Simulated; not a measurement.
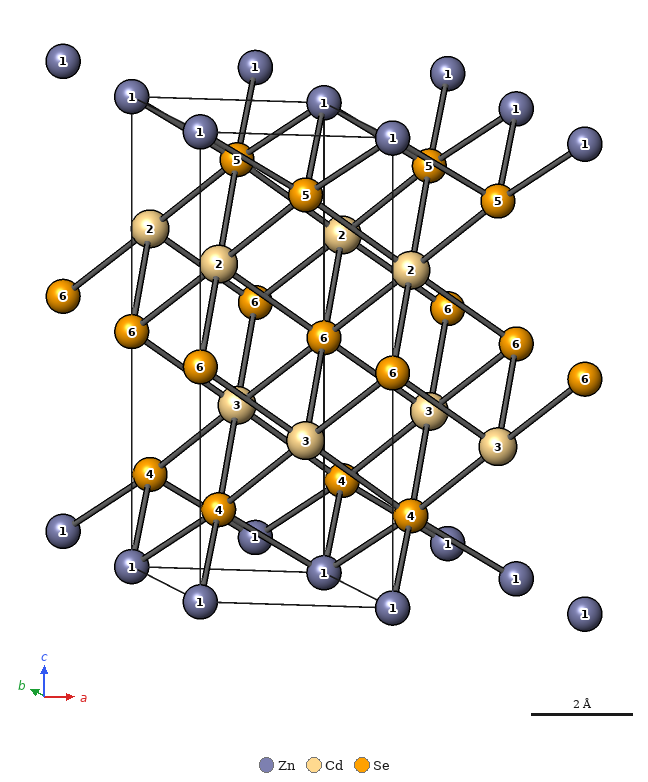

Fig. 1: The starting structure (ball-and-stick view of the cell of the calculation, repeated 2 × 2 × 1, seen slightly off an axis; atoms are numbered from 1 in the order of the input). An atom can appear more than once, as a periodic image. Near neighbours in the periodic cell (some may lie outside the picture): Zn has 6 Se at 2.67 Å; Cd has 6 Se at 2.79 to 2.81 Å; Se has 3 Cd at 2.81 Å and 3 Zn at 2.67 Å; Se has 6 Cd at 2.79 Å.

# Geometry relaxation of ZnCd2Se3 (part 1 of 2)

The run: geometry relaxation of ZnCd2Se3 (P-3m1, 6 atoms in the cell). Method and program: DFT, r2SCAN+rVV10, plane waves, PAW, no spin polarisation.

The structure was built on a prototype by a generator; it need not be a known phase. The geometry comes from this level: PBEsol. Figures and captions count atoms from 1; the log counts them from 0 in places.

## What the program printed
```
Engine: dft, x86_64-unknown-linux-gnu
Pseudopotentials: kind: paw
Pseudopotential: Zn, paw, valence charge 12, recommended cutoff 500 eV (meta_gga), Zn.paw
Pseudopotential: Cd, paw, valence charge 20, recommended cutoff 500 eV (meta_gga), Cd.paw
Pseudopotential: Se, paw, valence charge 16, recommended cutoff 500 eV (meta_gga), Se.paw
Functional definition: r2SCAN+rVV10
  parameter k0 = 0.174
  parameter k1 = 0.065
  parameter a1 = 4.9479
  exchange = r2scan_x(k0 = k0, k1 = k1, a1 = a1)
  correlation = r2scan_c + rvv10(11.95, 0.0093)
Crystal: 6 atoms, lattice volume = 125.526 Å³
Basis set: ecut = 500 eV, 3185 PW (Γ), exchange–correlation on 128×128×320 points (64 copies of the dense FFT grid, shifted against one another)
Bands: 60, of which v1, the nominal top of the filled ones, is band 50 counted from 1 (49 counted from 0)
Symmetry: 12 space group operations
Space group: P-3m1 (ITA 164), of the structure as read, at distance tolerance 5.0e-5 Å
k-points: 69 of 576
Non-local potential: Zn, projectors of the file, l = 0: 2, l = 1: 2, l = 2: 3, l = 3: 1
Non-local potential: Cd, projectors of the file, l = 0: 3, l = 1: 2, l = 2: 2, l = 3: 1
Non-local potential: Se, projectors of the file, l = 0: 2, l = 1: 2, l = 2: 3, l = 3: 1
PAW form: soft (Blöchl's): semilocal exchange-correlation on the pseudo side does not see the compensation charge
rVV10 density: all electrons in the spheres
PAW frozen core: Zn, regenerated for the run's functional (the file was generated under x = pbe(κ = 0.804, μ = 0.2195149727645171), c = pbe(β = 0.06672455060314922))
PAW frozen core: Cd, regenerated for the run's functional (the file was generated under x = pbe(κ = 0.804, μ = 0.2195149727645171), c = pbe(β = 0.06672455060314922))
PAW frozen core: Se, regenerated for the run's functional (the file was generated under x = pbe(κ = 0.804, μ = 0.2195149727645171), c = pbe(β = 0.06672455060314922))
PAW one-centre angular grid: Zn, 590 points (default); XC on 261 of its mesh's 2673 points in the sphere
PAW one-centre angular grid: Cd, 590 points (default); XC on 160 Gauss nodes
PAW one-centre angular grid: Se, 590 points (default); XC on 160 Gauss nodes
Initial density: superposition of atomic densities (neutral atoms: chi_scale 0, normalization atom), corrected by the library's trained network
Initial wavefunctions: pseudopotential atomic-orbital guess
Functional: x = r2scan, c = r2scan + rvv10(b = 11.95, C = 0.0093); τ floored in thin density (d = 2e-4 eV/Å³)
SCF iter   1: F=—  HF=-36291.385190 eV  |F-HF|=—  |Δ(HF+E_count)|=         —  Δρ=1.13e-2  dr2=9.78e-2  dr2_τ=3.81e-2  ethr=1.77e-3  ⟨swp⟩=6.0  Hψ=14220  notcnv=0  defer=8
preconditioner: auto → LDOS  [insulator: Δε(μ)=0.182 eV  Ē_g=12.537 eV  σ=0.030 eV  W_gap=0.89  n_scr=36 (ndim 8)  ℏωp=24.4 eV  f_vac=0.017  D(μ)=0.36/eV (n_scr^D=2)  ε∞_Penn≈4.8  β→1.0]
SCF iter   2: F=—  HF=-36291.467720 eV  |F-HF|=—  |Δ(HF+E_count)|=   8.25e-2  Δρ=1.00e-2  dr2=9.06e-2  dr2_τ=1.42e-3  ethr=9.78e-5  ⟨swp⟩=3.0  Hψ=8557  notcnv=0  defer=274
SCF iter   3: F=—  HF=-36291.418985 eV  |F-HF|=—  |Δ(HF+E_count)|=   4.87e-2  Δρ=3.69e-3  dr2=1.39e-2  dr2_τ=7.72e-5  ethr=9.06e-5  ⟨swp⟩=3.7  Hψ=8171  notcnv=0  defer=224
automatic band count: iteration 3 solves 59 bands in place of 60: the levels show a gap, and the empty bands left out lie too high to hold charge; the band table lists the bands solved (type scf.n_extra_bands for more)
SCF iter   4: F=—  HF=-36291.412517 eV  |F-HF|=—  |Δ(HF+E_count)|=   6.47e-3  Δρ=6.62e-4  dr2=5.17e-4  dr2_τ=1.71e-5  ethr=1.39e-5  ⟨swp⟩=2.0  Hψ=5974  notcnv=0  defer=169
automatic band count: iteration 4 solves 58 bands in place of 59: the levels show a gap, and the empty bands left out lie too high to hold charge; the band table lists the bands solved (type scf.n_extra_bands for more)
SCF iter   5: F=—  HF=-36291.412202 eV  |F-HF|=—  |Δ(HF+E_count)|=   3.15e-4  Δρ=8.83e-5  dr2=2.14e-5  dr2_τ=1.97e-7  ethr=5.17e-7  ⟨swp⟩=2.0  Hψ=6839  notcnv=0  defer=169
SCF iter   6: F=—  HF=-36291.412205 eV  |F-HF|=—  |Δ(HF+E_count)|=   3.79e-6  Δρ=2.75e-5  dr2=9.89e-7  dr2_τ=3.02e-8  ethr=2.14e-8  ⟨swp⟩=2.0  Hψ=6786  notcnv=0  defer=169
SCF iter   7: F=-36291.412206 eV  HF=-36291.412205 eV  |F-HF|=4.99e-8  |Δ(HF+E_count)|=  1.53e-10  Δρ=8.80e-6  dr2=2.98e-8  dr2_τ=4.52e-9  ethr=1.00e-10  ⟨swp⟩=4.1  Hψ=14631  notcnv=0
SCF 1 converged in 7 iterations: F = -36291.412206 eV  dr2 = 2.98e-8
  greatest PAW one-centre occupation: 1.002 electrons in one spin orbital (limit 2), on the Cd atom at site 2 (counted from 0), in its partial waves of l = 1
relax step   1: F+E_penalty+E_count = -36291.41220552 eV  Δ(F+E_penalty+E_count) = +0.000e0 eV  max|allowed force component| = 3.369e-2 eV/Å  Δτ_max = 0.0000 Å  P = +1.136 GPa  Ω = 125.526 Å³  (7 SCF iters, dr2 threshold 1.00e-7 eV, accepted)
Crystal: 6 atoms, lattice volume = 128.905 Å³
Basis set: ecut = 500 eV, 3245 PW (Γ), exchange–correlation on 128×128×320 points (64 copies of the dense FFT grid, shifted against one another)
rVV10 density: all electrons in the spheres
Initial density: handed on by an earlier stage of this run
Initial wavefunctions: those handed on with the density
iter 1 solved again at ethr=3.86e-6 eV; its pass at ethr=3.10e-3 eV (dr2=3.86e-3 eV) is discarded
SCF iter   1: F=—  HF=-36291.366267 eV  |F-HF|=—  |Δ(HF+E_count)|=         —  Δρ=1.31e-3  dr2=3.83e-3  dr2_τ=4.19e-2  ethr=3.86e-6  ⟨swp⟩=2.2  Hψ=20202  notcnv=0
automatic band count: iteration 1 solves 58 bands in place of 60: the levels show a gap, and the empty bands left out lie too high to hold charge; the band table lists the bands solved (type scf.n_extra_bands for more)
preconditioner: auto → LDOS  [insulator: Δε(μ)=0.217 eV  Ē_g=11.754 eV  σ=0.030 eV  W_gap=0.88  n_scr=38 (ndim 8)  ℏωp=24.0 eV  f_vac=0.020  D(μ)=0.33/eV (n_scr^D=2)  ε∞_Penn≈5.2  β→1.0]
SCF iter   2: F=—  HF=-36291.414901 eV  |F-HF|=—  |Δ(HF+E_count)|=   4.86e-2  Δρ=1.61e-3  dr2=7.62e-3  dr2_τ=1.45e-4  ethr=3.83e-6  ⟨swp⟩=3.0  Hψ=8433  notcnv=0
SCF iter   3: F=—  HF=-36291.412808 eV  |F-HF|=—  |Δ(HF+E_count)|=   2.09e-3  Δρ=6.54e-4  dr2=7.70e-4  dr2_τ=7.08e-6  ethr=3.83e-6  ⟨swp⟩=2.0  Hψ=5883  notcnv=0
SCF iter   4: F=—  HF=-36291.412681 eV  |F-HF|=—  |Δ(HF+E_count)|=   1.27e-4  Δρ=2.46e-4  dr2=1.84e-4  dr2_τ=2.56e-6  ethr=7.70e-7  ⟨swp⟩=2.0  Hψ=5847  notcnv=0
SCF iter   5: F=—  HF=-36291.412635 eV  |F-HF|=—  |Δ(HF+E_count)|=   4.60e-5  Δρ=3.65e-5  dr2=1.80e-6  dr2_τ=1.06e-7  ethr=1.84e-7  ⟨swp⟩=2.0  Hψ=4969  notcnv=0
SCF iter   6: F=-36291.412634 eV  HF=-36291.412634 eV  |F-HF|=2.77e-7  |Δ(HF+E_count)|=   7.39e-7  Δρ=1.74e-5  dr2=3.77e-7  dr2_τ=1.82e-8  ethr=6.00e-10  ⟨swp⟩=4.7  Hψ=15145  notcnv=0
SCF 2 converged in 6 iterations: F = -36291.412634 eV  dr2 = 3.77e-7
relax step   2: F+E_penalty+E_count = -36291.41263354 eV  Δ(F+E_penalty+E_count) = -4.280e-4 eV  max|allowed force component| = 5.697e-2 eV/Å  Δτ_max = 0.0019 Å  P = -0.934 GPa  Ω = 128.905 Å³  energy of the carried Pulay correction = -9.575e-4 eV  (6 SCF iters, dr2 threshold 6.00e-7 eV, accepted)
Crystal: 6 atoms, lattice volume = 127.362 Å³
Basis set: ecut = 500 eV, 3221 PW (Γ), exchange–correlation on 128×128×320 points (64 copies of the dense FFT grid, shifted against one another)
rVV10 density: all electrons in the spheres
iter 1 solved again at ethr=9.63e-7 eV; its pass at ethr=3.10e-3 eV (dr2=9.63e-4 eV) is discarded
SCF iter   1: F=—  HF=-36291.406825 eV  |F-HF|=—  |Δ(HF+E_count)|=         —  Δρ=8.31e-4  dr2=9.62e-4  dr2_τ=1.08e-2  ethr=9.63e-7  ⟨swp⟩=2.3  Hψ=19109  notcnv=0
automatic band count: iteration 1 solves 58 bands in place of 60: the levels show a gap, and the empty bands left out lie too high to hold charge; the band table lists the bands solved (type scf.n_extra_bands for more)
preconditioner: auto → LDOS  [insulator: Δε(μ)=0.115 eV  Ē_g=11.830 eV  σ=0.030 eV  W_gap=0.74  n_scr=38 (ndim 8)  ℏωp=24.2 eV  f_vac=0.017  D(μ)=0.48/eV (n_scr^D=2)  ε∞_Penn≈5.2  β→1.0]
SCF iter   2: F=—  HF=-36291.418875 eV  |F-HF|=—  |Δ(HF+E_count)|=   1.20e-2  Δρ=7.83e-4  dr2=1.22e-3  dr2_τ=3.21e-5  ethr=9.62e-7  ⟨swp⟩=2.4  Hψ=8049  notcnv=0
SCF iter   3: F=—  HF=-36291.418471 eV  |F-HF|=—  |Δ(HF+E_count)|=   4.04e-4  Δρ=2.40e-4  dr2=7.98e-5  dr2_τ=1.12e-6  ethr=9.62e-7  ⟨swp⟩=2.0  Hψ=5811  notcnv=0
SCF iter   4: F=—  HF=-36291.418487 eV  |F-HF|=—  |Δ(HF+E_count)|=   1.59e-5  Δρ=1.55e-4  dr2=4.96e-5  dr2_τ=4.56e-7  ethr=7.98e-8  ⟨swp⟩=2.0  Hψ=5844  notcnv=0
SCF iter   5: F=—  HF=-36291.418472 eV  |F-HF|=—  |Δ(HF+E_count)|=   1.46e-5  Δρ=2.53e-5  dr2=1.32e-6  dr2_τ=6.09e-8  ethr=4.96e-8  ⟨swp⟩=2.0  Hψ=4969  notcnv=0
SCF iter   6: F=-36291.418472 eV  HF=-36291.418472 eV  |F-HF|=9.04e-8  |Δ(HF+E_count)|=   3.13e-7  Δρ=9.88e-6  dr2=1.41e-7  dr2_τ=5.77e-9  ethr=6.00e-10  ⟨swp⟩=4.0  Hψ=14633  notcnv=0
SCF 3 converged in 6 iterations: F = -36291.418472 eV  dr2 = 1.41e-7
relax step   3: F+E_penalty+E_count = -36291.41847188 eV  Δ(F+E_penalty+E_count) = -5.838e-3 eV  max|allowed force component| = 8.979e-3 eV/Å  Δτ_max = 0.0081 Å  P = -0.017 GPa  Ω = 127.362 Å³  energy of the carried Pulay correction = -5.234e-4 eV  (6 SCF iters, dr2 threshold 6.00e-7 eV, accepted)
rVV10 density: all electrons in the spheres
Initial wavefunctions: pseudopotential atomic-orbital guess (no wavefunctions were taken with the density)
iter 1 solved again at ethr=3.24e-8 eV; its pass at ethr=3.10e-3 eV (dr2=3.24e-5 eV) is discarded
SCF iter   1: F=—  HF=-36291.419139 eV  |F-HF|=—  |Δ(HF+E_count)|=         —  Δρ=3.88e-5  dr2=3.17e-7  dr2_τ=1.08e-6  ethr=3.24e-8  ⟨swp⟩=3.0  Hψ=26398  notcnv=0
preconditioner: auto → LDOS  [insulator: Δε(μ)=0.148 eV  Ē_g=12.414 eV  σ=0.030 eV  W_gap=0.83  n_scr=38 (ndim 8)  ℏωp=24.2 eV  f_vac=0.017  D(μ)=0.39/eV (n_scr^D=2)  ε∞_Penn≈4.8  β→1.0]
SCF iter   2: F=—  HF=-36291.419028 eV  |F-HF|=—  |Δ(HF+E_count)|=   1.11e-4  Δρ=6.88e-6  dr2=2.71e-7  dr2_τ=2.25e-9  ethr=3.17e-10  ⟨swp⟩=2.0  Hψ=7417  notcnv=0
SCF iter   3: F=—  HF=-36291.419028 eV  |F-HF|=—  |Δ(HF+E_count)|=   2.70e-8  Δρ=5.75e-6  dr2=2.06e-7  dr2_τ=1.38e-9  ethr=2.71e-10  ⟨swp⟩=2.0  Hψ=7039  notcnv=0
SCF iter   4: F=—  HF=-36291.419028 eV  |F-HF|=—  |Δ(HF+E_count)|=   3.61e-8  Δρ=2.45e-6  dr2=3.15e-8  dr2_τ=1.36e-10  ethr=2.06e-10  ⟨swp⟩=2.0  Hψ=4514  notcnv=0
SCF iter   5: F=—  HF=-36291.419028 eV  |F-HF|=—  |Δ(HF+E_count)|=   7.10e-9  Δρ=5.47e-7  dr2=1.77e-9  dr2_τ=1.12e-11  ethr=3.15e-11  ⟨swp⟩=2.0  Hψ=4723  notcnv=0
SCF iter   6: F=-36291.419028 eV  HF=-36291.419028 eV  |F-HF|=2.18e-11  |Δ(HF+E_count)|=  3.13e-10  Δρ=8.89e-8  dr2=2.47e-11  dr2_τ=2.36e-13  ethr=1.00e-12  ⟨swp⟩=3.3  Hψ=16010  notcnv=0
SCF 4 converged in 6 iterations: F = -36291.419028 eV  dr2 = 2.47e-11
relax step   4: F+E_penalty+E_count = -36291.41902766 eV  Δ(F+E_penalty+E_count) = -5.558e-4 eV  max|allowed force component| = 8.902e-3 eV/Å  Δτ_max = 0.0000 Å  P = -0.012 GPa  Ω = 127.362 Å³  stress off target by 3.95e-2 GPa  SCF on the basis re-selected at this cell (its energy is not comparable with the rows above)  (6 SCF iters)
```

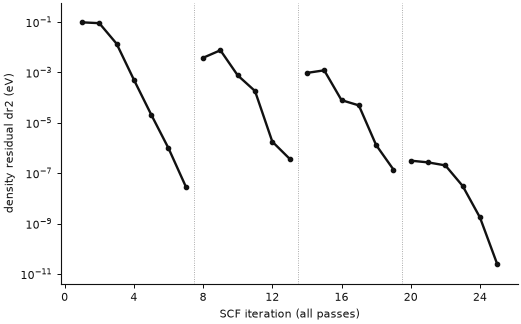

Fig. 2: Convergence of the self-consistent field: density residual dr2 against the SCF iteration. The dotted lines part the SCF passes of the relaxation: geometry steps, rejected trials and re-solves on a re-selected basis. The passes take 7, 6, 6 and 6 iterations.

Cost: the r2SCAN+rVV10 relaxation behind this (6 atoms in its input) needed 75 s of wall time on 2 threads of Intel Xeon Platinum 8488C (Sapphire Rapids), with a peak memory of 1.2 GiB. Command: `dft run input.yaml --threads 2 --pin off --max-ram 2211MiB --backend cpu --events-out ev --progress --plain --runs-dir out`. The host was shared with other jobs. The program was a development build.
